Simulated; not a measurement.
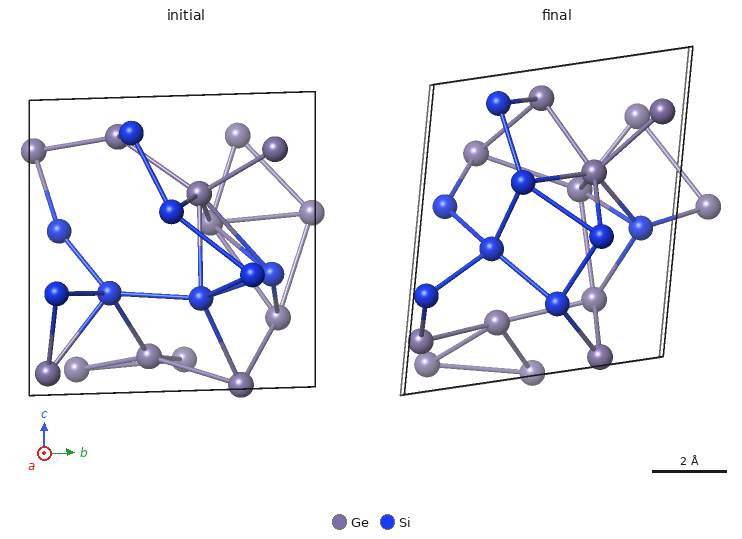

The structure of an amorphous cell of composition Si₈Ge₁₃ (coarse preliminary run) before (left) and after (right) a relaxation, at one scale.

A ball-and-stick model of the cell of the calculation, seen along the a axis.

Case: the last frame of the dynamics.

Level of theory: DFT PBE, scalar-relativistic, plane waves, PAW. (plane-wave cutoff 420 eV; k-point mesh 2 × 2 × 2; occupations gaussian; smearing width 0.1 eV; mesh shifted by (0.5, 0.5, 0.5); no spin polarisation; cell and atoms relaxed; force threshold 0.04 eV/Å; at most 70 steps)

Question: Describe what moved and what it gained.

Answer: The run was cut off at its time limit before the relaxation converged, so the last structure is only a point on the way. A Ge atom moves most relative to the cell: 1.40 Å roughly along [−1 3 −1]. By element the largest moves are Ge 1.40 Å, Si 1.14 Å. Cell: a 7.563 → 7.177 Å (−5.1 %), b 7.819 → 7.162 Å (−8.4 %), c 8.064 → 8.510 Å (+5.5 %), α 88.3° → 76.3°, β 91.0° → 90.3°, γ 87.2° → 85.3°. Volume −11.1 %. Among the contacts that change: Ge–Ge 5.257 → 2.714 Å, Ge–Si 5.128 → 2.820 Å, Ge–Ge 5.280 → 3.007 Å, Si–Si 2.406 → 3.946 Å. New near contacts form: Ge–Ge (5.26 → 2.71 Å), Ge–Si (3.42 → 2.58 Å), Si–Si (3.53 → 2.38 Å). Near contacts open: Ge–Ge (2.77 → 3.82 Å), Si–Si (2.41 → 3.95 Å). Among the angles between lasting bonds that change: Ge–Si–Si 109.0° → 163.6°, Ge–Si–Si 129.4° → 77.9°, Ge–Si–Si 69.4° → 117.4°. After 29 accepted moves (31 points after the start) the energy has fallen by 214 meV per atom. The largest force component goes from 0.96 to 0.39 eV/Å. The pressure goes from −2.96 to −0.29 GPa. The line search rejected the trial steps at points 16, 22 of the run, counted from 0.

Limits of the set-up: the periodic images lie only 7.6 Å apart, so the values are limited by the cell's size.

Time and hardware: the PBE cell relaxation behind this (21 atoms in its input) was stopped at its time limit after 10 min of wall time on 2 threads of Arm Neoverse V2, with a peak memory of 0.97 GiB. The command was `dft run input.yaml --threads 2 --pin off --max-ram 5120MiB --backend cpu --events-out ev --progress --plain --runs-dir out`. The host was shared, so the time is rough. The program was a development build.
